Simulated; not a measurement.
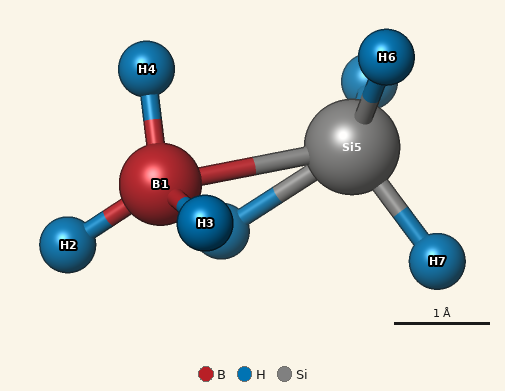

*The starting structure (ball-and-stick view, seen at a tilt; atoms are numbered from 1 in the order of the input).*

Molecular dynamics, with input and output: BSiH7 (part 1 of 3)

- system: BSiH7
- method: RKS revPBE-D4/def2-SVP

It belongs to a series of runs on one base structure; here: dynamics from the highest image of the converged band. Figures and captions count atoms from 1; the log counts them from 0 in places.

Input file
```yaml
crystal:
  periodic: [false, false, false]
  atoms:
    - { symbol: B, position_ang: [-0.080921, -0.122771, 0.35248] }
    - { symbol: H, position_ang: [0.111882, 0.97906, 0.840401] }
    - { symbol: H, position_ang: [0.646106, -0.352191, -0.609937] }
    - { symbol: H, position_ang: [-1.272731, -0.395309, 0.241443] }
    - { symbol: Si, position_ang: [0.14942, -2.187702, 0.753729] }
    - { symbol: H, position_ang: [-0.402438, -2.759374, -0.516041] }
    - { symbol: H, position_ang: [1.577023, -2.628283, 0.918144] }
    - { symbol: H, position_ang: [-0.662579, -2.68607, 1.916406] }
    - { symbol: H, position_ang: [0.409939, -0.637159, 1.433175] }
basis:
  gaussian: { orbitals: def2-SVP }
hamiltonian:
  xc: revpbe
  dispersion: d4
md:
  timestep: 0.5
  n_steps: 200
  ensemble: nve
  temperature: 100.0
  initial_velocities: maxwell_boltzmann
  seed: 7812
```

Machine: 1 thread of INTEL XEON PLATINUM @ 2.30GHz (Emerald Rapids), 24 GiB of memory available, shared host.

Command:
```bash
dft run input.yaml --threads 1 --pin off --max-ram 2048MiB --backend cpu --events-out ev --progress --plain --runs-dir out
```

Log
```
Engine: dft, x86_64-unknown-linux-gnu
Functional definition: revPBE
  parameter kappa = 1.245
  parameter beta = 0.06672455060314922
  exchange = pbe_x(kappa = kappa, mu = beta*pi^2/3)
  correlation = pbe_c(beta = beta)
756 factors; their error is unknown
mean field evaluation 1: about -8658.2497 eV, gradient 3.1e1 eV
mean field evaluation 2: about -8656.6694 eV, gradient 3.6e1 eV
mean field evaluation 4: about -8661.7191 eV, gradient 1.2e0 eV
mean field evaluation 8: about -8661.6828 eV, gradient 2.2e-2 eV
mean field -8661.68283197 eV, -318.3109729753 hartree, gradient 3.3e-5 eV, S^2 0.000000; 0 other end points of the search recorded, 0 dependent functions left out
the calculation of the forces begins
reference -8661.68287329 eV, -318.3109744937 hartree; 13, 13 occupied and 54, 54 virtual orbitals, 756 factors
md step     0: t =     0.00 fs  T =   100.0 K  F+E_penalty+E_count = -8662.09042507 eV  E_kin = 0.090482 eV  conserved = -8661.99994307 eV  (23 SCF iters)
these checks for a lower state are left out or cut short: starts, cluster_reference, orbital_swaps, neighbouring_geometries, increment
756 factors; their error is unknown
mean field evaluation 16: about -8661.7231 eV, gradient 5.9e-4 eV
mean field -8661.68106862 eV, -318.3109081736 hartree, gradient 1.2e-5 eV, S^2 0.000000; 0 other end points of the search recorded, 0 dependent functions left out
the calculation of the forces begins
reference -8661.68110993 eV, -318.3109096918 hartree; 13, 13 occupied and 54, 54 virtual orbitals, 756 factors
md step     1: t =     0.50 fs  T =    98.4 K  F+E_penalty+E_count = -8662.08896448 eV  E_kin = 0.089034 eV  conserved = -8661.99993053 eV  (27 SCF iters, 3 dispersion substeps)
[... from here on the SCF iterations and repeated set-up lines of each step are left out, up to the last step ...]
md step     2: t =     1.00 fs  T =    93.8 K  F+E_penalty+E_count = -8662.08477044 eV  E_kin = 0.084881 eV  conserved = -8661.99988910 eV  (26 SCF iters, 3 dispersion substeps)
md step     3: t =     1.50 fs  T =    87.0 K  F+E_penalty+E_count = -8662.07850301 eV  E_kin = 0.078677 eV  conserved = -8661.99982597 eV  (28 SCF iters, 3 dispersion substeps)
md step     4: t =     2.00 fs  T =    78.9 K  F+E_penalty+E_count = -8662.07116047 eV  E_kin = 0.071407 eV  conserved = -8661.99975382 eV  (27 SCF iters, 3 dispersion substeps)
md step     5: t =     2.50 fs  T =    70.9 K  F+E_penalty+E_count = -8662.06387958 eV  E_kin = 0.064191 eV  conserved = -8661.99968824 eV  (26 SCF iters, 3 dispersion substeps)
md step     6: t =     3.00 fs  T =    64.2 K  F+E_penalty+E_count = -8662.05769206 eV  E_kin = 0.058048 eV  conserved = -8661.99964373 eV  (19 SCF iters, 3 dispersion substeps)
md step     7: t =     3.50 fs  T =    59.3 K  F+E_penalty+E_count = -8662.05330011 eV  E_kin = 0.053671 eV  conserved = -8661.99962925 eV  (19 SCF iters, 3 dispersion substeps)
md step     8: t =     4.00 fs  T =    56.7 K  F+E_penalty+E_count = -8662.05093640 eV  E_kin = 0.051291 eV  conserved = -8661.99964586 eV  (19 SCF iters, 3 dispersion substeps)
md step     9: t =     4.50 fs  T =    56.0 K  F+E_penalty+E_count = -8662.05034744 eV  E_kin = 0.050661 eV  conserved = -8661.99968651 eV  (19 SCF iters, 3 dispersion substeps)
md step    10: t =     5.00 fs  T =    56.5 K  F+E_penalty+E_count = -8662.05090131 eV  E_kin = 0.051163 eV  conserved = -8661.99973873 eV  (19 SCF iters, 3 dispersion substeps)
md step    11: t =     5.50 fs  T =    57.5 K  F+E_penalty+E_count = -8662.05178057 eV  E_kin = 0.051992 eV  conserved = -8661.99978854 eV  (19 SCF iters, 3 dispersion substeps)
md step    12: t =     6.00 fs  T =    57.9 K  F+E_penalty+E_count = -8662.05219998 eV  E_kin = 0.052376 eV  conserved = -8661.99982426 eV  (26 SCF iters, 3 dispersion substeps)
md step    13: t =     6.50 fs  T =    57.2 K  F+E_penalty+E_count = -8662.05159025 eV  E_kin = 0.051751 eV  conserved = -8661.99983898 eV  (27 SCF iters, 3 dispersion substeps)
md step    14: t =     7.00 fs  T =    55.1 K  F+E_penalty+E_count = -8662.04970945 eV  E_kin = 0.049878 eV  conserved = -8661.99983123 eV  (27 SCF iters, 3 dispersion substeps)
md step    15: t =     7.50 fs  T =    51.8 K  F+E_penalty+E_count = -8662.04666932 eV  E_kin = 0.046865 eV  conserved = -8661.99980429 eV  (19 SCF iters, 3 dispersion substeps)
md step    16: t =     8.00 fs  T =    47.7 K  F+E_penalty+E_count = -8662.04288649 eV  E_kin = 0.043121 eV  conserved = -8661.99976511 eV  (19 SCF iters, 3 dispersion substeps)
md step    17: t =     8.50 fs  T =    43.4 K  F+E_penalty+E_count = -8662.03897912 eV  E_kin = 0.039258 eV  conserved = -8661.99972143 eV  (20 SCF iters, 3 dispersion substeps)
md step    18: t =     9.00 fs  T =    39.7 K  F+E_penalty+E_count = -8662.03563891 eV  E_kin = 0.035958 eV  conserved = -8661.99968120 eV  (19 SCF iters, 3 dispersion substeps)
md step    19: t =     9.50 fs  T =    37.4 K  F+E_penalty+E_count = -8662.03350053 eV  E_kin = 0.033848 eV  conserved = -8661.99965237 eV  (19 SCF iters, 3 dispersion substeps)
md step    20: t =    10.00 fs  T =    36.9 K  F+E_penalty+E_count = -8662.03302433 eV  E_kin = 0.033385 eV  conserved = -8661.99963917 eV  (23 SCF iters, 3 dispersion substeps)
md step    21: t =    10.50 fs  T =    38.4 K  F+E_penalty+E_count = -8662.03441622 eV  E_kin = 0.034772 eV  conserved = -8661.99964453 eV  (19 SCF iters, 3 dispersion substeps)
md step    22: t =    11.00 fs  T =    41.9 K  F+E_penalty+E_count = -8662.03758462 eV  E_kin = 0.037916 eV  conserved = -8661.99966851 eV  (20 SCF iters, 3 dispersion substeps)
md step    23: t =    11.50 fs  T =    46.9 K  F+E_penalty+E_count = -8662.04214496 eV  E_kin = 0.042437 eV  conserved = -8661.99970765 eV  (19 SCF iters, 3 dispersion substeps)
md step    24: t =    12.00 fs  T =    52.7 K  F+E_penalty+E_count = -8662.04747402 eV  E_kin = 0.047718 eV  conserved = -8661.99975597 eV  (26 SCF iters, 3 dispersion substeps)
md step    25: t =    12.50 fs  T =    58.6 K  F+E_penalty+E_count = -8662.05280722 eV  E_kin = 0.053002 eV  conserved = -8661.99980520 eV  (27 SCF iters, 3 dispersion substeps)
md step    26: t =    13.00 fs  T =    63.6 K  F+E_penalty+E_count = -8662.05736929 eV  E_kin = 0.057523 eV  conserved = -8661.99984621 eV  (27 SCF iters, 3 dispersion substeps)
md step    27: t =    13.50 fs  T =    67.0 K  F+E_penalty+E_count = -8662.06051775 eV  E_kin = 0.060647 eV  conserved = -8661.99987084 eV  (27 SCF iters, 3 dispersion substeps)
md step    28: t =    14.00 fs  T =    68.5 K  F+E_penalty+E_count = -8662.06187079 eV  E_kin = 0.061997 eV  conserved = -8661.99987330 eV  (26 SCF iters, 3 dispersion substeps)
md step    29: t =    14.50 fs  T =    68.0 K  F+E_penalty+E_count = -8662.06139129 eV  E_kin = 0.061538 eV  conserved = -8661.99985312 eV  (27 SCF iters, 3 dispersion substeps)
md step    30: t =    15.00 fs  T =    65.8 K  F+E_penalty+E_count = -8662.05939657 eV  E_kin = 0.059582 eV  conserved = -8661.99981478 eV  (26 SCF iters, 3 dispersion substeps)
md step    31: t =    15.50 fs  T =    62.7 K  F+E_penalty+E_count = -8662.05648743 eV  E_kin = 0.056720 eV  conserved = -8661.99976776 eV  (26 SCF iters, 3 dispersion substeps)
md step    32: t =    16.00 fs  T =    59.3 K  F+E_penalty+E_count = -8662.05340514 eV  E_kin = 0.053682 eV  conserved = -8661.99972286 eV  (26 SCF iters, 3 dispersion substeps)
md step    33: t =    16.50 fs  T =    56.5 K  F+E_penalty+E_count = -8662.05085760 eV  E_kin = 0.051167 eV  conserved = -8661.99969030 eV  (27 SCF iters, 3 dispersion substeps)
md step    34: t =    17.00 fs  T =    54.9 K  F+E_penalty+E_count = -8662.04935988 eV  E_kin = 0.049684 eV  conserved = -8661.99967636 eV  (19 SCF iters, 3 dispersion substeps)
md step    35: t =    17.50 fs  T =    54.7 K  F+E_penalty+E_count = -8662.04913601 eV  E_kin = 0.049454 eV  conserved = -8661.99968189 eV  (20 SCF iters, 3 dispersion substeps)
md step    36: t =    18.00 fs  T =    55.7 K  F+E_penalty+E_count = -8662.05010397 eV  E_kin = 0.050401 eV  conserved = -8661.99970284 eV  (20 SCF iters, 3 dispersion substeps)
md step    37: t =    18.50 fs  T =    57.7 K  F+E_penalty+E_count = -8662.05193749 eV  E_kin = 0.052205 eV  conserved = -8661.99973211 eV  (19 SCF iters, 3 dispersion substeps)
md step    38: t =    19.00 fs  T =    60.1 K  F+E_penalty+E_count = -8662.05417582 eV  E_kin = 0.054414 eV  conserved = -8661.99976200 eV  (19 SCF iters, 3 dispersion substeps)
md step    39: t =    19.50 fs  T =    62.5 K  F+E_penalty+E_count = -8662.05634470 eV  E_kin = 0.056559 eV  conserved = -8661.99978614 eV  (27 SCF iters, 3 dispersion substeps)
md step    40: t =    20.00 fs  T =    64.4 K  F+E_penalty+E_count = -8662.05805823 eV  E_kin = 0.058258 eV  conserved = -8661.99980049 eV  (24 SCF iters, 3 dispersion substeps)
md step    41: t =    20.50 fs  T =    65.5 K  F+E_penalty+E_count = -8662.05908482 eV  E_kin = 0.059281 eV  conserved = -8661.99980349 eV  (27 SCF iters, 3 dispersion substeps)
md step    42: t =    21.00 fs  T =    65.8 K  F+E_penalty+E_count = -8662.05937336 eV  E_kin = 0.059578 eV  conserved = -8661.99979579 eV  (27 SCF iters, 3 dispersion substeps)
md step    43: t =    21.50 fs  T =    65.5 K  F+E_penalty+E_count = -8662.05904427 eV  E_kin = 0.059265 eV  conserved = -8661.99977958 eV  (20 SCF iters, 3 dispersion substeps)
md step    44: t =    22.00 fs  T =    64.8 K  F+E_penalty+E_count = -8662.05835370 eV  E_kin = 0.058595 eV  conserved = -8661.99975837 eV  (20 SCF iters, 3 dispersion substeps)
md step    45: t =    22.50 fs  T =    64.0 K  F+E_penalty+E_count = -8662.05763848 eV  E_kin = 0.057902 eV  conserved = -8661.99973621 eV  (20 SCF iters, 3 dispersion substeps)
md step    46: t =    23.00 fs  T =    63.6 K  F+E_penalty+E_count = -8662.05725078 eV  E_kin = 0.057533 eV  conserved = -8661.99971729 eV  (20 SCF iters, 3 dispersion substeps)
md step    47: t =    23.50 fs  T =    63.9 K  F+E_penalty+E_count = -8662.05749094 eV  E_kin = 0.057785 eV  conserved = -8661.99970589 eV  (20 SCF iters, 3 dispersion substeps)
md step    48: t =    24.00 fs  T =    65.0 K  F+E_penalty+E_count = -8662.05854567 eV  E_kin = 0.058841 eV  conserved = -8661.99970493 eV  (19 SCF iters, 3 dispersion substeps)
md step    49: t =    24.50 fs  T =    67.1 K  F+E_penalty+E_count = -8662.06044275 eV  E_kin = 0.060729 eV  conserved = -8661.99971406 eV  (20 SCF iters, 3 dispersion substeps)
md step    50: t =    25.00 fs  T =    70.0 K  F+E_penalty+E_count = -8662.06303780 eV  E_kin = 0.063304 eV  conserved = -8661.99973338 eV  (20 SCF iters, 3 dispersion substeps)
md step    51: t =    25.50 fs  T =    73.2 K  F+E_penalty+E_count = -8662.06602709 eV  E_kin = 0.066268 eV  conserved = -8661.99975952 eV  (27 SCF iters, 3 dispersion substeps)
md step    52: t =    26.00 fs  T =    76.5 K  F+E_penalty+E_count = -8662.06900175 eV  E_kin = 0.069215 eV  conserved = -8661.99978717 eV  (27 SCF iters, 3 dispersion substeps)
md step    53: t =    26.50 fs  T =    79.3 K  F+E_penalty+E_count = -8662.07153090 eV  E_kin = 0.071721 eV  conserved = -8661.99981012 eV  (27 SCF iters, 3 dispersion substeps)
md step    54: t =    27.00 fs  T =    81.2 K  F+E_penalty+E_count = -8662.07325932 eV  E_kin = 0.073437 eV  conserved = -8661.99982268 eV  (27 SCF iters, 3 dispersion substeps)
md step    55: t =    27.50 fs  T =    82.0 K  F+E_penalty+E_count = -8662.07399555 eV  E_kin = 0.074174 eV  conserved = -8661.99982149 eV  (27 SCF iters, 3 dispersion substeps)
md step    56: t =    28.00 fs  T =    81.7 K  F+E_penalty+E_count = -8662.07376292 eV  E_kin = 0.073956 eV  conserved = -8661.99980682 eV  (27 SCF iters, 3 dispersion substeps)
md step    57: t =    28.50 fs  T =    80.7 K  F+E_penalty+E_count = -8662.07279324 eV  E_kin = 0.073010 eV  conserved = -8661.99978314 eV  (28 SCF iters, 3 dispersion substeps)
md step    58: t =    29.00 fs  T =    79.2 K  F+E_penalty+E_count = -8662.07145756 eV  E_kin = 0.071700 eV  conserved = -8661.99975781 eV  (27 SCF iters, 3 dispersion substeps)
md step    59: t =    29.50 fs  T =    77.8 K  F+E_penalty+E_count = -8662.07015162 eV  E_kin = 0.070414 eV  conserved = -8661.99973797 eV  (27 SCF iters, 3 dispersion substeps)
md step    60: t =    30.00 fs  T =    76.8 K  F+E_penalty+E_count = -8662.06917751 eV  E_kin = 0.069446 eV  conserved = -8661.99973111 eV  (24 SCF iters, 3 dispersion substeps)
md step    61: t =    30.50 fs  T =    76.2 K  F+E_penalty+E_count = -8662.06865045 eV  E_kin = 0.068913 eV  conserved = -8661.99973763 eV  (27 SCF iters, 3 dispersion substeps)
md step    62: t =    31.00 fs  T =    76.0 K  F+E_penalty+E_count = -8662.06847914 eV  E_kin = 0.068725 eV  conserved = -8661.99975419 eV  (27 SCF iters, 3 dispersion substeps)
md step    63: t =    31.50 fs  T =    75.9 K  F+E_penalty+E_count = -8662.06841230 eV  E_kin = 0.068637 eV  conserved = -8661.99977547 eV  (27 SCF iters, 3 dispersion substeps)
md step    64: t =    32.00 fs  T =    75.5 K  F+E_penalty+E_count = -8662.06813106 eV  E_kin = 0.068337 eV  conserved = -8661.99979379 eV  (27 SCF iters, 3 dispersion substeps)
md step    65: t =    32.50 fs  T =    74.7 K  F+E_penalty+E_count = -8662.06735992 eV  E_kin = 0.067556 eV  conserved = -8661.99980365 eV  (27 SCF iters, 3 dispersion substeps)
md step    66: t =    33.00 fs  T =    73.1 K  F+E_penalty+E_count = -8662.06595357 eV  E_kin = 0.066151 eV  conserved = -8661.99980232 eV  (27 SCF iters, 3 dispersion substeps)
md step    67: t =    33.50 fs  T =    70.9 K  F+E_penalty+E_count = -8662.06394055 eV  E_kin = 0.064150 eV  conserved = -8661.99979011 eV  (27 SCF iters, 3 dispersion substeps)
md step    68: t =    34.00 fs  T =    68.2 K  F+E_penalty+E_count = -8662.06151797 eV  E_kin = 0.061748 eV  conserved = -8661.99977010 eV  (27 SCF iters, 3 dispersion substeps)
md step    69: t =    34.50 fs  T =    65.5 K  F+E_penalty+E_count = -8662.05900485 eV  E_kin = 0.059258 eV  conserved = -8661.99974694 eV  (26 SCF iters, 3 dispersion substeps)
md step    70: t =    35.00 fs  T =    63.0 K  F+E_penalty+E_count = -8662.05677073 eV  E_kin = 0.057045 eV  conserved = -8661.99972538 eV  (27 SCF iters, 3 dispersion substeps)
md step    71: t =    35.50 fs  T =    61.3 K  F+E_penalty+E_count = -8662.05515904 eV  E_kin = 0.055449 eV  conserved = -8661.99970982 eV  (19 SCF iters, 3 dispersion substeps)
md step    72: t =    36.00 fs  T =    60.5 K  F+E_penalty+E_count = -8662.05441897 eV  E_kin = 0.054716 eV  conserved = -8661.99970311 eV  (20 SCF iters, 3 dispersion substeps)
md step    73: t =    36.50 fs  T =    60.7 K  F+E_penalty+E_count = -8662.05465833 eV  E_kin = 0.054952 eV  conserved = -8661.99970659 eV  (19 SCF iters, 3 dispersion substeps)
md step    74: t =    37.00 fs  T =    62.0 K  F+E_penalty+E_count = -8662.05582160 eV  E_kin = 0.056102 eV  conserved = -8661.99971991 eV  (19 SCF iters, 3 dispersion substeps)
md step    75: t =    37.50 fs  T =    64.1 K  F+E_penalty+E_count = -8662.05769509 eV  E_kin = 0.057954 eV  conserved = -8661.99974119 eV  (26 SCF iters, 3 dispersion substeps)
md step    76: t =    38.00 fs  T =    66.5 K  F+E_penalty+E_count = -8662.05993770 eV  E_kin = 0.060171 eV  conserved = -8661.99976718 eV  (27 SCF iters, 3 dispersion substeps)
md step    77: t =    38.50 fs  T =    68.9 K  F+E_penalty+E_count = -8662.06213423 eV  E_kin = 0.062340 eV  conserved = -8661.99979381 eV  (26 SCF iters, 3 dispersion substeps)
md step    78: t =    39.00 fs  T =    70.8 K  F+E_penalty+E_count = -8662.06386536 eV  E_kin = 0.064049 eV  conserved = -8661.99981629 eV  (26 SCF iters, 3 dispersion substeps)
md step    79: t =    39.50 fs  T =    71.8 K  F+E_penalty+E_count = -8662.06478553 eV  E_kin = 0.064957 eV  conserved = -8661.99982847 eV  (27 SCF iters, 3 dispersion substeps)
md step    80: t =    40.00 fs  T =    71.7 K  F+E_penalty+E_count = -8662.06470256 eV  E_kin = 0.064875 eV  conserved = -8661.99982765 eV  (23 SCF iters, 3 dispersion substeps)
md step    81: t =    40.50 fs  T =    70.5 K  F+E_penalty+E_count = -8662.06363050 eV  E_kin = 0.063818 eV  conserved = -8661.99981248 eV  (26 SCF iters, 3 dispersion substeps)
md step    82: t =    41.00 fs  T =    68.5 K  F+E_penalty+E_count = -8662.06181008 eV  E_kin = 0.062025 eV  conserved = -8661.99978477 eV  (26 SCF iters, 3 dispersion substeps)
md step    83: t =    41.50 fs  T =    66.2 K  F+E_penalty+E_count = -8662.05967857 eV  E_kin = 0.059929 eV  conserved = -8661.99974961 eV  (27 SCF iters, 3 dispersion substeps)
md step    84: t =    42.00 fs  T =    64.2 K  F+E_penalty+E_count = -8662.05778882 eV  E_kin = 0.058074 eV  conserved = -8661.99971447 eV  (26 SCF iters, 3 dispersion substeps)
md step    85: t =    42.50 fs  T =    63.0 K  F+E_penalty+E_count = -8662.05669179 eV  E_kin = 0.057004 eV  conserved = -8661.99968740 eV  (27 SCF iters, 3 dispersion substeps)
md step    86: t =    43.00 fs  T =    63.1 K  F+E_penalty+E_count = -8662.05681090 eV  E_kin = 0.057136 eV  conserved = -8661.99967478 eV  (19 SCF iters, 3 dispersion substeps)
md step    87: t =    43.50 fs  T =    64.8 K  F+E_penalty+E_count = -8662.05834239 eV  E_kin = 0.058663 eV  conserved = -8661.99967955 eV  (19 SCF iters, 3 dispersion substeps)
```

Time and hardware: the revPBE-D4/def2-SVP dynamics run behind this (9 atoms in its input) took 2.6 min on one thread of Intel Xeon Platinum 8581C (Emerald Rapids). The machine was shared, so the time is rough. The program was a development build.
